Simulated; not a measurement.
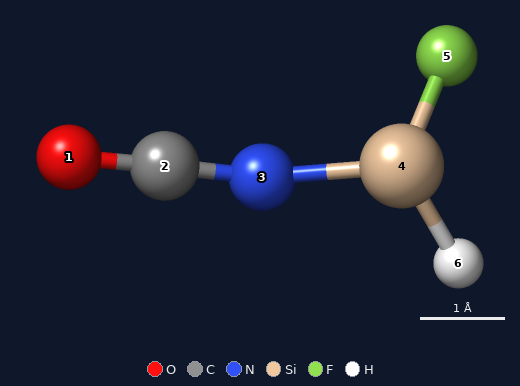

**Figure 1.** The input geometry (ball-and-stick view, seen on its broad side; atoms are numbered from 1 in the order of the input). Bond lengths as drawn: C–N 1.20 Å, C–O 1.16 Å, F–Si 1.60 Å, H–Si 1.49 Å and N–Si 1.70 Å.

**Run report: CHFNOSi, single-point calculation**

CHFNOSi, multiplicity 2, SMILES O=C=N[SiH]F, set up with UKS wB97X-D/STO-3G.

The geometry comes from this level: PBE0-D4/def2-TZVP.

Input:
```yaml
crystal:
  periodic: [false, false, false]
  atoms:
    - {symbol: O, position_ang: [-1.493158, 1.227263, 1.999140]}
    - {symbol: C, position_ang: [-0.906843, 0.754442, 1.115394]}
    - {symbol: N, position_ang: [-0.304021, 0.306303, 0.180835]}
    - {symbol: Si, position_ang: [0.439488, -0.903908, -0.755252]}
    - {symbol: F, position_ang: [1.995619, -0.925749, -0.399577]}
    - {symbol: H, position_ang: [0.310916, -0.522351, -2.186741]}
basis:
  gaussian: {orbitals: STO-3G}
magnetization: {spin_polarized: true, initial_magnetization: 1}
hamiltonian: {xc: {name: wB97X-D}}
accuracy: high
output: {forces: true}
```

Machine: 4 threads of Arm Neoverse V2, 23 GiB of memory available, shared host.

Launch command:
```bash
dft run in.yaml --threads 4 --pin off --events-out ev --progress --plain --max-ram 10444MiB
```

Log:
```
Error: YAML parse error: error: line 13 column 19: hamiltonian.xc: no functional is named "wB97X-D"; the names, which are not case-sensitive, are SVWN5, SPW92, PBE, PBE0, PBEsol, revPBE, revPBE0, RPBE, rPW86-PBE, HSE06, wPBEh, LC-wPBE, HISS, HF, BLYP, B3LYP, B3LYP5, BHLYP, CAM-B3LYP, r2SCAN, r2SCANh, r2SCAN0, r2SCAN50, B97, wB97, wB97X, wB97X-V, B97M-V, wB97M-V, B2PLYP, B2GP-PLYP, PBE0-DH, PBE-QIDH
  --> <input>:13:19
   |
11 |   gaussian: {orbitals: STO-3G}
12 | magnetization: {spin_polarized: true, initial_magnetization: 1}
13 | hamiltonian: {xc: {name: wB97X-D}}
   |                   ^ hamiltonian.xc: no functional is named "wB97X-D"; the names, which are not case-sensitive, are SVWN5, SPW92, PBE, PBE0, PBEsol, revPBE, revPBE0, RPBE, rPW86-PBE, HSE06, wPBEh, LC-wPBE, HISS, HF, BLYP, B3LYP, B3LYP5, BHLYP, CAM-B3LYP, r2SCAN, r2SCANh, r2SCAN0, r2SCAN50, B97, wB97, wB97X, wB97X-V, B97M-V, wB97M-V, B2PLYP, B2GP-PLYP, PBE0-DH, PBE-QIDH
14 | accuracy: high
15 | output: {forces: true}
   |
```

Outcome:

- outcome: refused by the program

A setting was made wrong on purpose: method. The program refused the input: “YAML parse error: error: line 13 column 19: hamiltonian.xc: no functional is named "wB97X-D" …”

Run time: the run behind this (6 atoms in its input) lasted 0.05 s of wall time on 4 threads of Arm Neoverse V2. The machine was shared with other jobs. The program was a development build.
